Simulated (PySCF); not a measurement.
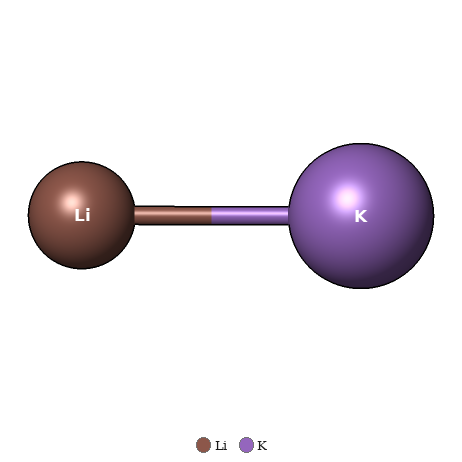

The geometry was computed by an optimisation with GFN2-xTB. No frequency run is at hand to confirm it as a minimum. Method: CAM-B3LYP/def2-SVPD, gas phase (PySCF 2.14.0). Excitations: vertical, linear response.

Q: What is the mean static polarisability?

A: 268.2 bohr³.

Q: Give the lowest vertical singlet excitation at this level.

A: 1.96 eV.

Q: What is the LUMO energy (Kohn–Sham orbital)?

A: −0.62 eV.

Q: Give the dipole moment at this level.

A: 2.58 D.

The geometry is semi-empirical. Around K, Li such bond lengths and angles can be off by a tenth of an ångström or more and by several degrees, and values that hang on the shape move with them.

Run time: the TDDFT CAM-B3LYP/def2-SVPD run behind this (2 atoms in its input) took 0.7 s (wall time) on one thread (processor not recorded).
